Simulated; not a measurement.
# Geometry relaxation of GeH₅O

- system: GeH₅O, multiplicity 2
- method: UKS PBE-D4/def2-TZVP

The input holds or restrains some coordinates. It belongs to a series of runs on one base structure; here: pulled along the bonds that form and break, towards end A. Figures and captions count atoms from 1; the log counts them from 0 in places.

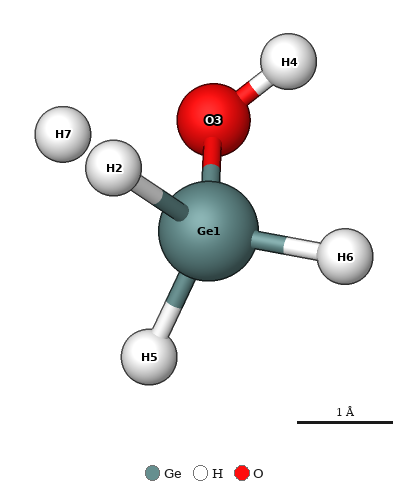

The structure as given in the input (ball-and-stick view, seen at a tilt; atoms are numbered from 1 in the order of the input). Sticks mark near contacts.

### Input
```yaml
crystal:
  periodic: [false, false, false]
  atoms:
    - { symbol: Ge, position_ang: [0.0, 0.0, 0.0] }
    - { symbol: H, position_ang: [0.0, 0.0, 1.8] }
    - { symbol: O, position_ang: [1.6691, 0.0, -0.5894] }
    - { symbol: H, position_ang: [1.9855, -0.9521, -0.7061] }
    - { symbol: H, position_ang: [-0.73, 1.2648, -0.5162] }
    - { symbol: H, position_ang: [-0.73, -1.2648, -0.5162] }
    - { symbol: H, position_ang: [0.0, 0.0, 2.76] }
magnetization:
  spin_polarized: true
  initial_magnetization: 1
basis:
  gaussian: { orbitals: def2-TZVP }
hamiltonian:
  xc: pbe
  dispersion: d4
relax:
  f_tol: 0.15
  max_steps: 25
  restrain:
    - { distance: [1, 6], at: 1.86, k: 30.0 }
    - { distance: [0, 1], at: 1.55, k: 30.0 }
output:
  orbitals: {}
```

Machine: 4 threads of Arm Neoverse V1, 24 GiB of memory available, shared host.

Launch command:
```bash
dft run input.yaml --threads 4 --pin off --max-ram 5120MiB --backend cpu --events-out ev --progress --plain --runs-dir out
```

### The program's output
```
The last accepted step is kept in [file] (removed where the run ends without a failure and the disk answers)
Engine: dft, aarch64-unknown-linux-gnu
Functional definition: PBE
  parameter kappa = 0.804
  parameter beta = 0.06672455060314922
  exchange = pbe_x(kappa = kappa, mu = beta*pi^2/3)
  correlation = pbe_c(beta = beta)
729 factors; their error is unknown
mean field evaluation 1: about -58628.0283 eV, gradient 4.6e1 eV
mean field evaluation 2: about -58562.6422 eV, gradient 1.2e2 eV
mean field evaluation 4: about -58634.3705 eV, gradient 9.2e0 eV
mean field evaluation 8: about -58634.5838 eV, gradient 1.2e-1 eV
mean field evaluation 16: about -58634.5693 eV, gradient 1.6e-4 eV
mean field -58634.56925502 eV, -2154.7806761834 hartree, gradient 2.5e-5 eV, S^2 0.753962; 0 other end points of the search recorded, 0 dependent functions left out
the calculation of the forces begins
reference -58634.56929072 eV, -2154.7806774954 hartree; 23, 22 occupied and 86, 87 virtual orbitals, 729 factors
relax step   1: F+E_penalty+E_count = -58634.65814761 eV  Δ(F+E_penalty+E_count) = +0.000e0 eV  max|allowed force component| = 1.617e0 eV/Å  E_restraint = 13.08750000 eV  max|allowed force component, restraints' pulls added| = 3.288e1 eV/Å  Δτ_max = 0.0000 Å  (29 SCF iters, accepted)
  distance H 1 - H 6 = 0.9600 Å
  distance Ge 0 - H 1 = 1.8000 Å
these checks for a lower state are left out or cut short: starts, cluster_reference, orbital_swaps, neighbouring_geometries, increment
729 factors; their error is unknown
mean field -58634.24011214 eV, -2154.7685804057 hartree, gradient 1.2e-5 eV, S^2 0.753964; 0 other end points of the search recorded, 0 dependent functions left out
the calculation of the forces begins
reference -58634.24014898 eV, -2154.7685817596 hartree; 23, 22 occupied and 86, 87 virtual orbitals, 729 factors
relax step   2: F+E_penalty+E_count = -58634.32483538 eV  Δ(F+E_penalty+E_count) = +3.333e-1 eV  max|allowed force component| = 8.673e-1 eV/Å  E_restraint = 4.03238199 eV  max|allowed force component, restraints' pulls added| = 1.644e1 eV/Å  Δτ_max = 0.1937 Å  (36 SCF iters, accepted)
  distance H 1 - H 6 = 1.3445 Å
  distance Ge 0 - H 1 = 1.6052 Å
these checks for a lower state are left out or cut short: starts, cluster_reference, orbital_swaps, neighbouring_geometries, increment
729 factors; their error is unknown
mean field evaluation 32: about -58634.1286 eV, gradient 2.2e-3 eV
mean field -58634.12861611 eV, -2154.7644830023 hartree, gradient 7.3e-6 eV, S^2 0.751623; 0 other end points of the search recorded, 0 dependent functions left out
the calculation of the forces begins
reference -58634.12865380 eV, -2154.7644843874 hartree; 23, 22 occupied and 86, 87 virtual orbitals, 729 factors
relax step   3: F+E_penalty+E_count = -58634.21130505 eV  Δ(F+E_penalty+E_count) = +1.135e-1 eV  max|allowed force component| = 1.271e0 eV/Å  E_restraint = 0.52556046 eV  max|allowed force component, restraints' pulls added| = 5.428e0 eV/Å  Δτ_max = 0.1915 Å  (36 SCF iters, accepted)
  distance H 1 - H 6 = 1.6797 Å
  distance Ge 0 - H 1 = 1.4995 Å
these checks for a lower state are left out or cut short: starts, cluster_reference, orbital_swaps, neighbouring_geometries, increment
729 factors; their error is unknown
mean field -58634.18892368 eV, -2154.7666992644 hartree, gradient 1.9e-5 eV, S^2 0.751144; 0 other end points of the search recorded, 0 dependent functions left out
the calculation of the forces begins
reference -58634.18896219 eV, -2154.7667006799 hartree; 23, 22 occupied and 86, 87 virtual orbitals, 729 factors
relax step   4: F+E_penalty+E_count = -58634.26928292 eV  Δ(F+E_penalty+E_count) = -5.798e-2 eV  max|allowed force component| = 2.427e-1 eV/Å  E_restraint = 0.00070998 eV  max|allowed force component, restraints' pulls added| = 2.104e-1 eV/Å  Δτ_max = 0.1928 Å  (32 SCF iters, accepted)
  distance H 1 - H 6 = 1.8532 Å
  distance Ge 0 - H 1 = 1.5492 Å
these checks for a lower state are left out or cut short: starts, cluster_reference, orbital_swaps, neighbouring_geometries, increment
729 factors; their error is unknown
mean field -58634.20241551 eV, -2154.7671950802 hartree, gradient 1.1e-5 eV, S^2 0.751128; 0 other end points of the search recorded, 0 dependent functions left out
the calculation of the forces begins
reference -58634.20245399 eV, -2154.7671964943 hartree; 23, 22 occupied and 86, 87 virtual orbitals, 729 factors
relax step   5: F+E_penalty+E_count = -58634.28252035 eV  Δ(F+E_penalty+E_count) = -1.324e-2 eV  max|allowed force component| = 1.724e-1 eV/Å  E_restraint = 0.00049087 eV  max|allowed force component, restraints' pulls added| = 1.327e-1 eV/Å  Δτ_max = 0.1568 Å  (30 SCF iters, accepted)
  distance H 1 - H 6 = 1.8600 Å
  distance Ge 0 - H 1 = 1.5557 Å
these checks for a lower state are left out or cut short: starts, cluster_reference, orbital_swaps, neighbouring_geometries, increment
729 factors; their error is unknown
mean field -58634.05038035 eV, -2154.7616078909 hartree, gradient 2.2e-5 eV, S^2 0.751098; 0 other end points of the search recorded, 0 dependent functions left out
the calculation of the forces begins
reference -58634.05041850 eV, -2154.7616092932 hartree; 23, 22 occupied and 86, 87 virtual orbitals, 729 factors
relax step   6: F+E_penalty+E_count = -58634.13036315 eV  Δ(F+E_penalty+E_count) = +1.522e-1 eV  max|allowed force component| = 2.207e0 eV/Å  E_restraint = 0.00197793 eV  max|allowed force component, restraints' pulls added| = 2.207e0 eV/Å  Δτ_max = 0.1953 Å  (35 SCF iters, rejected (line search))
  distance H 1 - H 6 = 1.8645 Å
  distance Ge 0 - H 1 = 1.5605 Å
these checks for a lower state are left out or cut short: starts, cluster_reference, orbital_swaps, neighbouring_geometries, increment
729 factors; their error is unknown
mean field -58634.20241745 eV, -2154.7671951515 hartree, gradient 6.9e-6 eV, S^2 0.751131; 0 other end points of the search recorded, 0 dependent functions left out
the calculation of the forces begins
reference -58634.20245591 eV, -2154.7671965647 hartree; 23, 22 occupied and 86, 87 virtual orbitals, 729 factors
relax step   7: F+E_penalty+E_count = -58634.28260198 eV  Δ(F+E_penalty+E_count) = -8.163e-5 eV  max|allowed force component| = 1.747e-1 eV/Å  E_restraint = 0.00020511 eV  max|allowed force component, restraints' pulls added| = 5.310e-2 eV/Å  Δτ_max = 0.0136 Å  (33 SCF iters, accepted)
  distance H 1 - H 6 = 1.8584 Å
  distance Ge 0 - H 1 = 1.5533 Å
729 factors; their error is unknown
mean field evaluation 64: about -58634.2151 eV, gradient 1.3e-1 eV
```

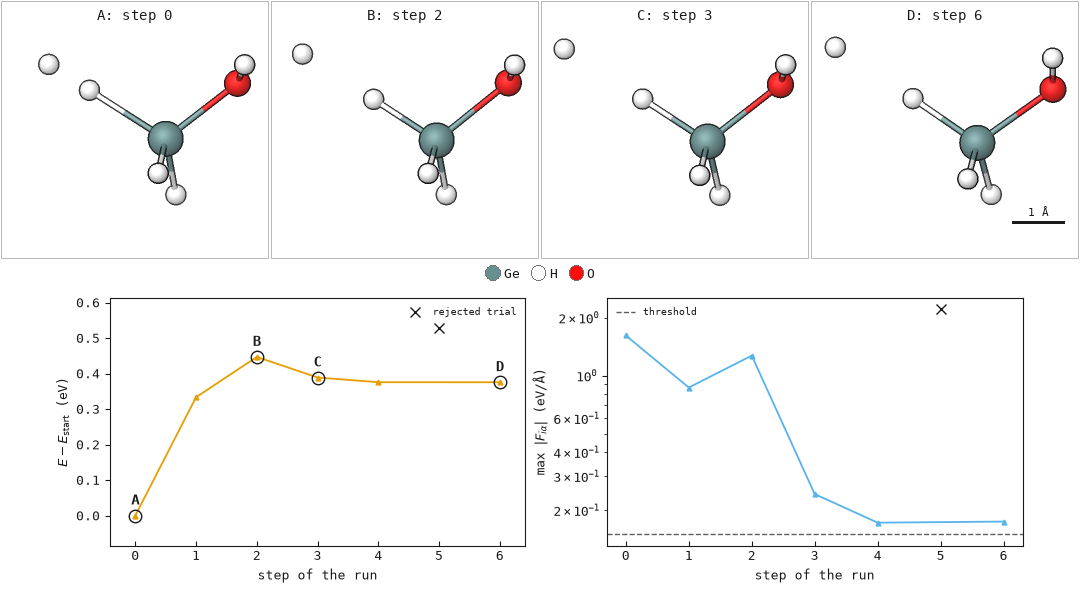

Frames of the restrained relaxation (ball-and-stick view, seen at a tilt) above the curves, on which the letters mark them (the first geometry is step 0 here and step 1 in the log).

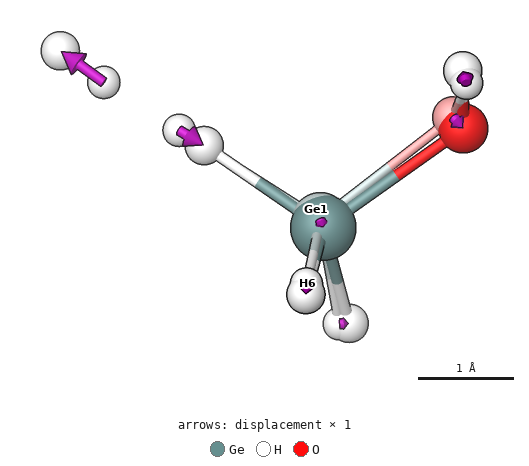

Start (faint) and end (solid) with the displacements as pink arrows, at true length (ball-and-stick view, seen at a tilt). The two geometries are laid on each other by the best rigid fit. The energy rises by 0.376 eV in 6 geometry steps. Largest force component: 1.6 eV/Å at the start, 0.17 eV/Å at the end. The line search rejected the trial step at point 5 (counted from 0) and went back. The largest move after the best rigid fit is that of H7, 0.58 Å. By element the largest moves are H 0.58 Å, O 0.17 Å, Ge 0.09 Å. Among the contacts that change: Ge1–H2 1.800 → 1.553 Å, O3–H4 1.010 → 0.971 Å, Ge1–O3 1.770 → 1.807 Å, Ge1–H5 1.549 → 1.542 Å. Among the angles that change: O3–Ge1–H5 109.5° → 104.3°, H5–Ge1–H6 109.5° → 112.0°, Ge1–O3–H4 109.5° → 111.7°. (Atoms are counted from 1 in the order of the input.)

```
mean field -58634.20241745 eV, -2154.7671951514 hartree, gradient 4.1e-5 eV, S^2 0.751131; 1 other end points of the search recorded, 0 dependent functions left out
the calculation of the forces begins
reference -58634.20245591 eV, -2154.7671965647 hartree; 23, 22 occupied and 86, 87 virtual orbitals, 729 factors
Total energy: -58634.28264044 eV, -2154.7701432918 hartree
Atom 0 at    -0.050425    -0.024911    -0.075837 Å, force     0.021233    -0.023857    -0.128166 eV/Å
Atom 1 at     0.002515    -0.036274     1.476546 Å, force     0.003367    -0.002533     0.174746 eV/Å
Atom 2 at     1.626112    -0.026164    -0.748814 Å, force     0.002285     0.036731    -0.039383 eV/Å
Atom 3 at     2.080461    -0.867841    -0.579957 Å, force    -0.036661     0.001559     0.024241 eV/Å
Atom 4 at    -0.669080     1.287617    -0.598351 Å, force     0.020226    -0.012127    -0.018898 eV/Å
Atom 5 at    -0.825527    -1.273242    -0.576040 Å, force    -0.011339     0.000836    -0.017232 eV/Å
Atom 6 at     0.030544    -0.011284     3.334553 Å, force     0.000889    -0.000610     0.004692 eV/Å
Dipole moment:    -0.096678    -0.245100     0.097249 e Å
```

### Trajectory as extended XYZ (Å, eV, eV/Å), 7 frames, from step=1 to step=7
```
7
Properties=species:S:1:pos:R:3:forces:R:3 step=1 energy=-58634.65815
Ge    0.0000    0.0000    0.0000   -0.9197  -0.0144  -0.0599
H     0.0000    0.0000    1.8000    0.0065  -0.0013   1.6167
O     1.6691    0.0000   -0.5894    1.3646  -1.4655  -0.6308
H     1.9855   -0.9521   -0.7061   -0.4466   1.5490   0.1989
H    -0.7300    1.2648   -0.5162    0.1013   0.1706  -0.1131
H    -0.7300   -1.2648   -0.5162   -0.0989  -0.2378  -0.1053
H     0.0000    0.0000    2.7600   -0.0072  -0.0006  -0.9066
7
Properties=species:S:1:pos:R:3:forces:R:3 step=2 energy=-58634.32483
Ge   -0.0051   -0.0006    0.0039   -0.6319  -0.0365  -0.0699
H     0.0000    0.0000    1.6092    0.0100  -0.0009   0.6855
O     1.6759   -0.0074   -0.5942    0.7090  -0.7702  -0.3366
H     1.9838   -0.9431   -0.7048   -0.2306   0.8673   0.1090
H    -0.7282    1.2674   -0.5180    0.1764   0.0318  -0.0209
H    -0.7317   -1.2683   -0.5176   -0.0290  -0.0904   0.0010
H    -0.0001    0.0000    2.9537   -0.0039  -0.0011  -0.3680
7
Properties=species:S:1:pos:R:3:forces:R:3 step=3 energy=-58634.21130
Ge   -0.0155   -0.0019   -0.0341   -0.2810  -0.0484  -0.6771
H    -0.0005   -0.0001    1.4654    0.0008  -0.0001   1.2707
O     1.6850   -0.0125   -0.6002    0.3137  -0.1224  -0.2658
H     1.9833   -0.9351   -0.7043   -0.0046   0.2096   0.0089
H    -0.7240    1.2702   -0.5206    0.0797   0.1429  -0.1983
H    -0.7337   -1.2725   -0.5192   -0.1083  -0.1814  -0.1590
H     0.0000    0.0000    3.1451   -0.0002  -0.0002   0.0206
7
Properties=species:S:1:pos:R:3:forces:R:3 step=4 energy=-58634.26928
Ge   -0.0249   -0.0125   -0.0643   -0.1608   0.0115  -0.0083
H    -0.0054   -0.0021    1.4847   -0.0270  -0.0173   0.2427
O     1.6771   -0.0068   -0.6546    0.0687  -0.0271  -0.1316
H     1.9983   -0.9220   -0.7166    0.0518   0.0521  -0.0015
H    -0.6969    1.2767   -0.5854    0.0798  -0.0117  -0.0672
H    -0.7497   -1.2870   -0.5697   -0.0133  -0.0081  -0.0397
H    -0.0039    0.0016    3.3379    0.0009   0.0005   0.0055
7
Properties=species:S:1:pos:R:3:forces:R:3 step=5 energy=-58634.28252
Ge   -0.0496   -0.0259   -0.0700    0.0516  -0.0175  -0.1724
H     0.0003   -0.0325    1.4849    0.0022  -0.0166   0.1284
O     1.6266   -0.0279   -0.7487   -0.0638   0.1327  -0.0240
H     2.0783   -0.8710   -0.5918    0.0007  -0.0811   0.0440
H    -0.6704    1.2836   -0.5995    0.0282  -0.0096  -0.0010
H    -0.8185   -1.2711   -0.5875   -0.0197  -0.0077   0.0212
H     0.0279   -0.0073    3.3446    0.0008  -0.0003   0.0038
7
Properties=species:S:1:pos:R:3:forces:R:3 step=6 energy=-58634.13036 accepted=F
Ge   -0.0786   -0.0393   -0.0841    0.1783   0.0093  -0.3049
H     0.0108   -0.0692    1.4736    0.0382   0.0027   0.0359
O     1.5686   -0.0527   -0.8556    1.6680  -2.2066   1.3834
H     2.1719   -0.8092   -0.4319   -1.8134   2.1781  -1.2277
H    -0.6421    1.2964   -0.6119   -0.0828  -0.0121   0.0551
H    -0.9042   -1.2548   -0.5947    0.0107   0.0301   0.0531
H     0.0682   -0.0233    3.3367    0.0010  -0.0015   0.0051
7
Properties=species:S:1:pos:R:3:forces:R:3 step=7 energy=-58634.28260
Ge   -0.0504   -0.0249   -0.0758    0.0212  -0.0239  -0.1282
H     0.0025   -0.0363    1.4765    0.0034  -0.0025   0.1747
O     1.6261   -0.0262   -0.7488    0.0023   0.0367  -0.0394
H     2.0805   -0.8678   -0.5800   -0.0367   0.0016   0.0242
H    -0.6691    1.2876   -0.5984    0.0202  -0.0121  -0.0189
H    -0.8255   -1.2732   -0.5760   -0.0113   0.0008  -0.0172
H     0.0305   -0.0113    3.3346    0.0009  -0.0006   0.0047
```

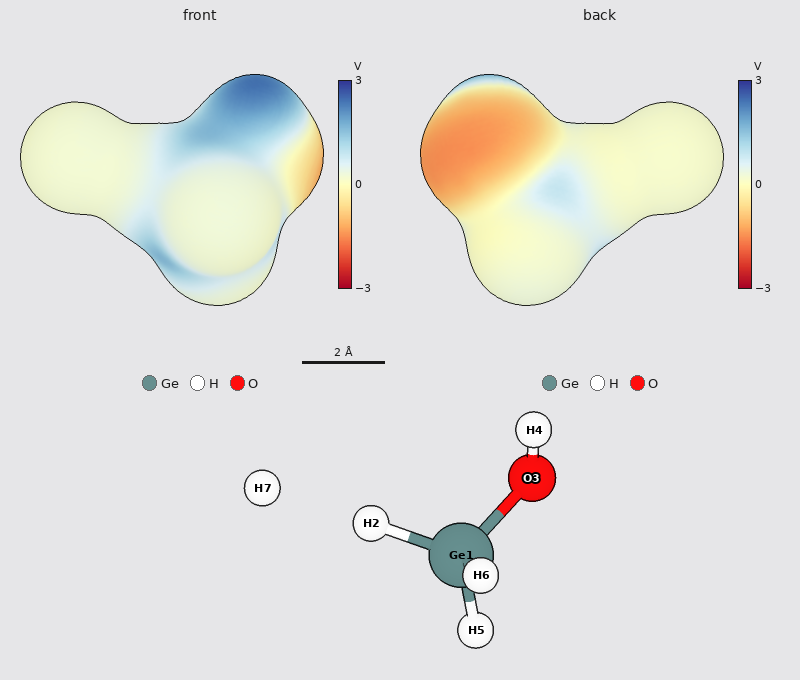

The molecular electrostatic potential painted on the density surface at 0.002 e/bohr³, seen face on and from behind; the colour scale runs from red (negative) to blue (positive). The bare structure is drawn below in the same view.

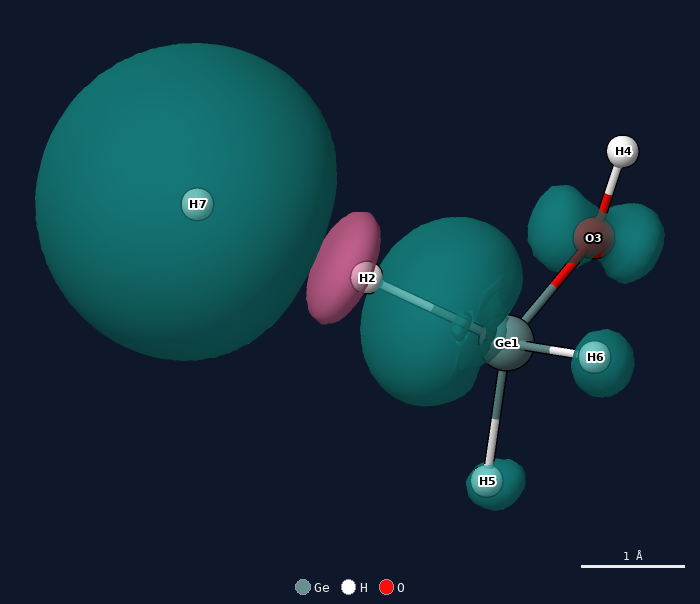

Isosurfaces of the spin density at +0.006 (teal) and −0.006 e/Å³ (pink), seen at a tilt. The unpaired spin (1 electron) lies mostly on H7 (about 0.9), in electrons by Hirshfeld's partition.

### Results in brief

```json
{"quantity": "outcome", "value": "converged under the restraints of the input"}
{"quantity": "total energy", "value": "−58634.2826 eV"}
{"quantity": "mean-field energy", "value": "−58634.2025 eV"}
{"quantity": "⟨S²⟩", "value": "0.751"}
{"quantity": "largest force (length of the vector) at the end, held atoms and coordinates included", "value": "0.175 eV/Å"}
{"quantity": "wall time", "value": "9 s (CPU time 33 s)"}
{"quantity": "peak memory", "value": "0.19 GiB"}
```
